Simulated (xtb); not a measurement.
# CH8NSi+ (SMILES C[SiH2][NH3+]) at GFN1-xTB

What is the vertical singlet–triplet gap of CH8NSi+ at GFN1-xTB? 

The results are computed with xtb 6.7.1.

1 further run of the same task is left out (set aside as unsound or not needed).

## (1) Starting point

CH8NSi+: 11 atoms, total charge +1, spin state singlet. SMILES: `C[SiH2][NH3+]`. The shape is that of a GFN2-xTB optimisation.

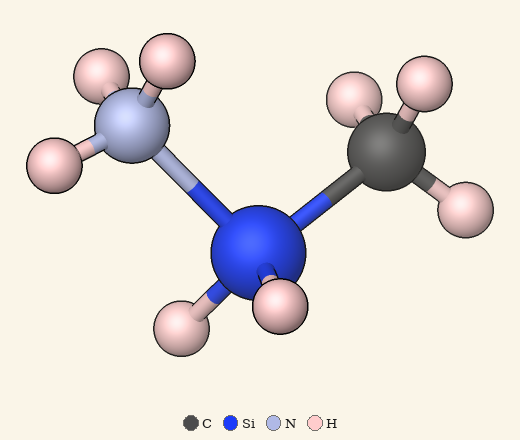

The structure, seen from a chosen angle (carbon dark grey, silicon blue, nitrogen light blue, hydrogen pink).

## (2) Energy and gradient at GFN1-xTB

The input, mol.xyz:

```xyz
11
start
C     -1.35507     0.75534    -0.08615
Si    -0.17323    -0.60106    -0.63237
N      1.36842    -0.26502     0.53020
H     -2.28376     0.70539    -0.65036
H     -0.94551     1.75258    -0.24679
H     -1.62456     0.67252     0.96671
H     -0.46580    -1.96675    -0.21865
H      0.48673    -0.44971    -1.92184
H      2.12178    -0.93082     0.35497
H      1.11967    -0.34264     1.51703
H      1.75134     0.67017     0.38724
```

Run with:

```
$ xtb mol.xyz --gfn 1 -c 1 --grad | tee out.txt
```

The program printed:

```text
* xtb version 6.7.1
[...]
          :  # basis functions                  34          :
[...]
          :  # electrons                        20          :
[...]
          :  Hamiltonian                  GFN1-xTB          :
[...]
          :  net charge                          1          :
          :  unpaired electrons                  0          :
[...]
   *** convergence criteria satisfied after 10 iterations ***
[...]
         ::                     SUMMARY                     ::
         :::::::::::::::::::::::::::::::::::::::::::::::::::::
         :: total energy             -11.084679857122 Eh    ::
         :: gradient norm              0.021415459920 Eh/a0 ::
         :: HOMO-LUMO gap              5.922829965922 eV    ::
         ::.................................................::
         :: SCC energy               -11.216915455542 Eh    ::
         :: -> electrostatic           0.105647750538 Eh    ::
         :: repulsion energy           0.135248448739 Eh    ::
         :: dispersion energy         -0.003012850319 Eh    ::
         :: halogen bond corr.         0.000000000000 Eh    ::
         :: add. restraining           0.000000000000 Eh    ::
         :: total charge               1.000000000000 e     ::
         :::::::::::::::::::::::::::::::::::::::::::::::::::::
[...]
        10        2.0000           -0.6307454             -17.1635 (HOMO)
        11                         -0.4130854             -11.2406 (LUMO)
[...]
     #   Z sym  total        # sym  WBO       # sym  WBO       # sym  WBO
 ---------------------------------------------------------------------------
     1   6 C    3.972 --     2 Si   1.148     4 H    0.912     6 H    0.912
                             5 H    0.912
     2  14 Si   3.949 --     1 C    1.148     8 H    0.915     7 H    0.915
                             3 N    0.692
     3   7 N    3.419 --     9 H    0.898    11 H    0.898    10 H    0.898
                             2 Si   0.692
     4   1 H    0.985 --     1 C    0.912
     5   1 H    0.989 --     1 C    0.912
     6   1 H    0.989 --     1 C    0.912
     7   1 H    0.993 --     2 Si   0.915
     8   1 H    0.993 --     2 Si   0.915
     9   1 H    0.924 --     3 N    0.898
    10   1 H    0.928 --     3 N    0.898
[...]
          | TOTAL ENERGY              -11.084679857122 Eh   |
          | GRADIENT NORM               0.021415459920 Eh/α |
          | HOMO-LUMO GAP               5.922829965922 eV   |
           -------------------------------------------------
[...]
```

Standard error:

```text
normal termination of xtb
```

Run time: 0.072 s. Hardware: 1 thread of Intel Xeon Platinum 8175M at 2.50GHz (Skylake/Cascade Lake), shared host.

## (3) The triplet, same level

The input, coord:

```
$coord
     -2.560711179697      1.427385730975     -0.162799905637  c
     -0.327357256569     -1.135838784468     -1.195006109430  si
      2.585939023460     -0.500815217548      1.001932791277  n
     -4.315680934375      1.332993911050     -1.229002282412  h
     -1.786754948095      3.311896211497     -0.466365510296  h
     -3.069973473022      1.270878613333      1.826817141937  h
     -0.880234428851     -3.716618855608     -0.413188617149  h
      0.919786396639     -0.849828735505     -3.631751255351  h
      4.009583096708     -1.758994871324      0.670796082458  h
      2.115869649960     -0.647495759342      2.866771222841  h
      3.309552951102      1.266437756940      0.731777544500  h
$end
```

Run with:

```
$ xtb coord --grad --gfn 1 -c 1 --uhf 2 -P 1 | tee run.log
```

The program printed:

```text
* xtb version 6.7.1
[...]
          :  # basis functions                  34          :
[...]
          :  # electrons                        20          :
[...]
          :  Hamiltonian                  GFN1-xTB          :
[...]
          :  net charge                          1          :
          :  unpaired electrons                  2          :
[...]
   *** convergence criteria satisfied after 14 iterations ***
[...]
         ::                     SUMMARY                     ::
         :::::::::::::::::::::::::::::::::::::::::::::::::::::
         :: total energy             -10.849533710642 Eh    ::
         :: gradient norm              0.084025114196 Eh/a0 ::
         :: HOMO-LUMO gap              0.794208221677 eV    ::
         ::.................................................::
         :: SCC energy               -10.981769309059 Eh    ::
         :: -> electrostatic           0.099808982898 Eh    ::
         :: repulsion energy           0.135248448735 Eh    ::
         :: dispersion energy         -0.003012850319 Eh    ::
         :: halogen bond corr.         0.000000000000 Eh    ::
         :: add. restraining           0.000000000000 Eh    ::
         :: total charge               1.000000000000 e     ::
         :::::::::::::::::::::::::::::::::::::::::::::::::::::
[...]
        11        1.0000           -0.3983961             -10.8409 (HOMO)
        12        0.0000           -0.3692095             -10.0467 (LUMO)
[...]
     #   Z sym  total        # sym  WBO       # sym  WBO       # sym  WBO
 ---------------------------------------------------------------------------
     1   6 c    3.610 --     5 h    0.925     6 h    0.925     4 h    0.919
                             2 si   0.767
     2  14 si   3.488 --     7 h    0.778     8 h    0.778     1 c    0.767
                             3 n    0.694     4 h    0.132     9 h    0.107
     3   7 n    3.420 --    11 h    0.898    10 h    0.898     9 h    0.888
                             2 si   0.694
     4   1 h    1.077 --     1 c    0.919     2 si   0.132
     5   1 h    0.985 --     1 c    0.925
     6   1 h    0.985 --     1 c    0.925
     7   1 h    0.852 --     2 si   0.778
     8   1 h    0.853 --     2 si   0.778
     9   1 h    1.023 --     3 n    0.888     2 si   0.107
    10   1 h    0.980 --     3 n    0.898
[...]
          | TOTAL ENERGY              -10.849533710642 Eh   |
          | GRADIENT NORM               0.084025114196 Eh/α |
          | HOMO-LUMO GAP               0.794208221677 eV   |
           -------------------------------------------------
[...]
```

Standard error:

```text
normal termination of xtb
```

Wall time 0.068 s (1 thread of Intel Xeon Platinum 8175M at 2.50GHz (Skylake/Cascade Lake), shared host).

## (4) Outcome

Level: GFN1-xTB.

| quantity | value |
| --- | --- |
| singlet: total energy | -11.08468 Eh |
| singlet: HOMO energy | -17.16 eV |
| singlet: LUMO energy | -11.24 eV |
| singlet: HOMO–LUMO gap | 5.92 eV |
| singlet: dispersion energy | -7.91 kJ/mol |
| singlet: largest force on an atom | 0.774 eV/Å |
| triplet: total energy | -10.84953 Eh |
| triplet: HOMO energy (partly filled) | -10.84 eV |
| triplet: LUMO energy | -10.05 eV |
| triplet: dispersion energy | -7.91 kJ/mol |
| triplet: largest force on an atom | 3.128 eV/Å |
| vertical energy of the triplet above the singlet | 6.399 eV |

**Reading.** The method runs without spin polarisation, so open shells lack the exchange term that lowers high spin: such gaps come out too high and can have the wrong sign. The largest force (singlet) is 0.77 eV/Å: the shape isn't a stationary point for this species at this level. At this shape the triplet lies 6.40 eV (617 kJ/mol) above the singlet.
